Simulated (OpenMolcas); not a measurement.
**A workflow on HS (SMILES [SH])**

We compute a single-point energy (doublet HS, ROHF/ANO-S-MB), then the vertical excitations (doublet HS, CASSCF(7,5)/ANO-S-VDZ), then the excited states (doublet HS, CASPT2(7,5)/ANO-S-VDZ), then a single-point energy (doublet HS, CASPT2(7,5)/ANO-S-VDZ) of HS. 

Program for the calculation: OpenMolcas 26.06.

## 1. The system as given

The species is HS (2 atoms), meant as a doublet with charge 0. SMILES: `[SH]`. Geometry: relaxed at PBE0-D4/def2-TZVP.

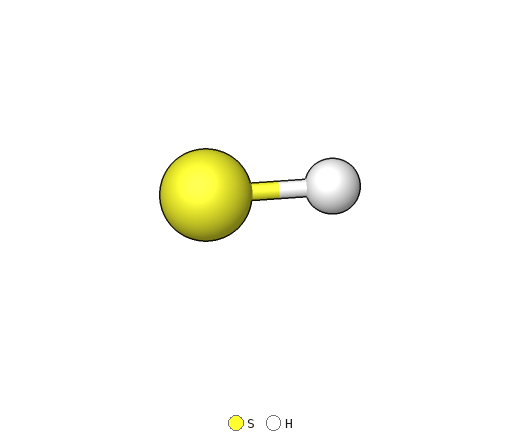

Viewed from a chosen angle; sulfur yellow, hydrogen white.

## 2. The energy at ROHF/ANO-S-MB (run 1)

The input, mol.xyz:

```xyz
2

S      0.574560    -0.187810     0.295460
H     -0.574560     0.187810    -0.295460
```

The input, step1.input:

```
* HS Hartree-Fock

&GATEWAY
 Coord
 mol.xyz
 Basis
 ANO-S-MB
 Group
 NoSym

&SEWARD

&SCF
 UHF
 Spin
 2
 PrOrbitals
 0

&RASSCF
 FileOrb
 $Project.UnaOrb
 Spin
 2
 Nactel
 1 0 0
 Inactive
 8
 Ras2
 1
 OutOrbitals
 Canonical
 OrbListing
 Nothing
```

Launch:

```sh
$ export MOLCAS_MEM=1860
$ pymolcas step1.input > step1.log
```

The log of the run:

```text
--- Start Module: gateway ---
[...]
--- Stop Module: gateway /rc=_RC_ALL_IS_WELL_ ---
[...]
      Basis functions           10
[...]
--- Start Module: scf ---
[...]
       Convergence after   8 Iterations
[...]
::    Total SCF energy                               -398.0405945736
[...]
      Total spin, S                                     0.5010382254
[...]
--- Stop Module: scf /rc=_RC_ALL_IS_WELL_ ---
[...]
--- Start Module: rasscf ---
[...]
      Number of active orbitals                  1
[...]
      Spin quantum number                      0.5
[...]
      Active orbitals                            1
[...]
      Number of CSFs                             1
[...]
      Number of root(s) required                 1
[...]
      Convergence after  5 iterations
[...]
      printout of CI-coefficients larger than  0.05 for root  1
      energy=    -398.040063
      conf/sym  1     Coeff  Weight
             1  u   1.00000 1.00000
      Natural orbitals and occupation numbers for root  1
      sym 1:   1.000000
      ************************************************************************************************************************
      *                                                    Final results                                                     *
[...]
::    RASSCF root number  1 Total energy:   -398.04006344
[...]
      Total electronic charge=   17.000000
      Total            charge=   -0.000000
[...]
      Dipole Moment (debye):
      Origin of the operator (angstrom)=    0.5394   -0.1763    0.2774
                   X= -8.8336E-01               Y=  2.8875E-01               Z= -4.5426E-01           Total=  1.0344E+00
      Quadrupole Moment (debye*angstrom):
[...]
--- Stop Module: rasscf /rc=_RC_ALL_IS_WELL_ ---
[...]
```

It took 4.5 s on 1 thread of AMD EPYC 7R43 (Zen 3), shared host; peak memory 0.37 GiB.

## 3. The vertical excitations at CASSCF(7,5)/ANO-S-VDZ (RICD fitting, 3 states averaged) (run 2)

mol.xyz is that of step 2.

The input, step2.input:

```
* HS CASSCF

&GATEWAY
  Coord
  mol.xyz
  Basis
  ANO-S-MB
  Group
  NoSym

&SEWARD

&RASSCF
  FileOrb
  $CurrDir/step1.RasOrb
  Spin
  2
  Nactel
  7 0 0
  Inactive
  5
  Ras2
  5
  CIRoot
  3 3 1
  OrbListing
  Nothing
>>> COPY $Project.RunFile RUNFIL1
>>> COPY $Project.RasOrb INPORB

&GATEWAY
  Coord
  mol.xyz
  Basis
  ANO-S-VDZ
  Group
  NoSym
  RICD

&SEWARD
>>> COPY $Project.RunFile RUNFIL2

&EXPBAS

&RASSCF
  FileOrb
  $Project.ExpOrb
  Spin
  2
  Nactel
  7 0 0
  Inactive
  5
  Ras2
  5
  CIRoot
  3 3 1
  OrbListing
  Nothing
  OrbAppear
  Compact
```

Launch:

```sh
$ export MOLCAS_MEM=1860
$ pymolcas step2.input > step2.log
```

The log of the run:

```text
--- Start Module: gateway ---
[...]
--- Stop Module: gateway /rc=_RC_ALL_IS_WELL_ ---
[...]
      Basis functions           10
[...]
      Number of active orbitals                  5
[...]
      Spin quantum number                      0.5
[...]
      Active orbitals                            5
[...]
      Number of CSFs                            40
[...]
      Number of root(s) required                 3
[...]
      Convergence after  4 iterations
[...]
      printout of CI-coefficients larger than  0.05 for root  1
      energy=    -398.058001
      conf/sym  11111     Coeff  Weight
             1  222u0  -0.98331 0.96689
             3  22u20  -0.12908 0.01666
            22  202u2  -0.10358 0.01073
[...]
      Natural orbitals and occupation numbers for root  1
      sym 1:   1.998384   1.971959   1.999496   1.000000   0.030161
      Natural orbitals and occupation numbers for root  2
      sym 1:   1.998384   1.971959   1.000000   1.999496   0.030161
      Natural orbitals and occupation numbers for root  3
      sym 1:   1.981881   0.999856   1.999050   1.999050   0.020162
      ************************************************************************************************************************
      *                                                    Final results                                                     *
[...]
::    RASSCF root number  1 Total energy:   -398.05800125
::    RASSCF root number  2 Total energy:   -398.05800125
::    RASSCF root number  3 Total energy:   -397.90577579
[...]
--- Start Module: expbas ---
[...]
--- Stop Module: expbas /rc=_RC_ALL_IS_WELL_ ---
--- Start Module: rasscf ---
[...]
      Convergence after  8 iterations
[...]
      Natural orbitals and occupation numbers for root  1
      sym 1:   1.998719   1.968935   1.999713   1.000000   0.032633
      Natural orbitals and occupation numbers for root  2
      sym 1:   1.998719   1.968935   1.000000   1.999713   0.032633
      Natural orbitals and occupation numbers for root  3
      sym 1:   1.981039   0.999748   1.999322   1.999322   0.020569
      ************************************************************************************************************************
      *                                                    Final results                                                     *
[...]
::    RASSCF root number  1 Total energy:   -398.08452538
::    RASSCF root number  2 Total energy:   -398.08452538
::    RASSCF root number  3 Total energy:   -397.92937166
[...]
      Total electronic charge=   17.000000
      Total            charge=   -0.000000
[...]
      Dipole Moment (debye):
      Origin of the operator (angstrom)=    0.5394   -0.1763    0.2774
                   X= -1.3585E+00               Y=  4.4407E-01               Z= -6.9860E-01           Total=  1.5909E+00
      Quadrupole Moment (debye*angstrom):
[...]
--- Stop Module: rasscf /rc=_RC_ALL_IS_WELL_ ---
[...]
```

Run time: 8.1 s. Hardware: 1 thread of AMD EPYC 7R43 (Zen 3), shared host; peak memory 0.37 GiB.

Run 3 isn't shown in full; the table further down has it.

## 4. The distorted shape: a single-point energy at CASPT2(7,5)/ANO-S-VDZ (RICD fitting, ipea shift 0.25 Eh, pt2 variant SS) (run 4)

The input, step4.input:

```
&GATEWAY
  Coord
  2
  angstrom
  S        0.689466      -0.225370       0.354549
  H       -0.574560       0.187810      -0.295460
  Basis
  ANO-S-VDZ
  Group
  NoSym
  RICD

&SEWARD

&RASSCF
  FileOrb
  $CurrDir/step2.RasOrb
  Spin
  2
  Nactel
  7 0 0
  Inactive
  5
  Ras2
  5
  OrbListing
  Nothing
  OrbAppear
  Compact

&CASPT2
  Imaginary
  0.2

&RASSI
  NrOfJobIphs
  1 all
  IphNames
  JOBMIX
  EJob
```

Launch:

```sh
$ export MOLCAS_MEM=1860
$ pymolcas step4.input > step4.log
```

The log of the run:

```text
--- Start Module: gateway ---
[...]
--- Stop Module: gateway /rc=_RC_ALL_IS_WELL_ ---
[...]
      Basis functions           15
[...]
      Number of active orbitals                  5
[...]
      Spin quantum number                      0.5
[...]
      Active orbitals                            5
[...]
      Number of CSFs                            40
[...]
      Number of root(s) required                 1
[...]
      Convergence after  8 iterations
[...]
      printout of CI-coefficients larger than  0.05 for root  1
      energy=    -398.085609
      conf/sym  11111     Coeff  Weight
             1  222u0  -0.98717 0.97450
            22  202u2  -0.14948 0.02234
      Natural orbitals and occupation numbers for root  1
      sym 1:   1.998674   1.953220   1.999695   1.000000   0.048411
      ************************************************************************************************************************
      *                                                    Final results                                                     *
[...]
::    RASSCF root number  1 Total energy:   -398.08560925
[...]
      Total electronic charge=   17.000000
      Total            charge=   -0.000000
[...]
      Dipole Moment (debye):
      Origin of the operator (angstrom)=    0.6508   -0.2127    0.3347
                   X= -9.9843E-01               Y=  3.2636E-01               Z= -5.1343E-01           Total=  1.1692E+00
      Quadrupole Moment (debye*angstrom):
[...]
--- Start Module: caspt2 ---
[...]
      E2 (Variational):          -0.0210466698
      Total energy:            -398.1066559173
[...]
      Reference weight:           0.98879
[...]
::    CASPT2 Root  1     Total energy:   -398.10665592
[...]
--- Stop Module: caspt2 /rc=_RC_ALL_IS_WELL_ ---
--- Start Module: rassi ---
[...]
 ###    WARNING: EJOB used when HEFF is available, possible                  ###
 ###    extra interaction between states is ignored!                         ###
 ###############################################################################
[...]
::    RASSI State    1     Total energy:    -398.10665591725945
[...]
  SPIN-FREE ENERGIES:
  (Shifted by EMIN (a.u.) =       -398.1066559173)
 SF State       Relative EMIN(au)   Rel lowest level(eV)    D:o, cm**(-1)
     1             0.0000000000        0.0000000000              0.0000
[...]
--- Stop Module: rassi /rc=_RC_ALL_IS_WELL_ ---
[...]
```

Run time: 3.6 s. Hardware: 1 thread of AMD EPYC 7R43 (Zen 3), shared host; peak memory 0.081 GiB.

## 5. Overview of the runs

| run | level | integral approximation | task | partner | energy (Eh) | dipole moment (D) of the reference | wall time |
| --- | --- | --- | --- | --- | --- | --- | --- |
| 1 | ROHF/ANO-S-MB | none | energy | base | -398.040063 | 1.03 | 4.5 s |
| 2 | CASSCF(7,5)/ANO-S-VDZ (RICD fitting, 3 states averaged) | RICD | excited | base | -398.084525 | 1.35 | 8.1 s |
| 3 | CASPT2(7,5)/ANO-S-VDZ (RICD fitting, ipea shift 0.25 Eh, pt2 variant MS, 3 states averaged) | RICD | excited | base | -398.105849 | 1.35 | 4.5 s |
| 4 | CASPT2(7,5)/ANO-S-VDZ (RICD fitting, ipea shift 0.25 Eh, pt2 variant SS) | RICD | energy | S1–H2 1.48 Å | -398.106656 | 1.17 | 3.6 s |

## 6. Results

| quantity | value |
| --- | --- |
| distorted shape: total energy | -398.10666 Eh |
| distorted shape: dipole moment (CASSCF density) | 1.17 D |

In run 1 the basis is minimal, so the values are rough. All runs together took 21 s, the longest 8.1 s.
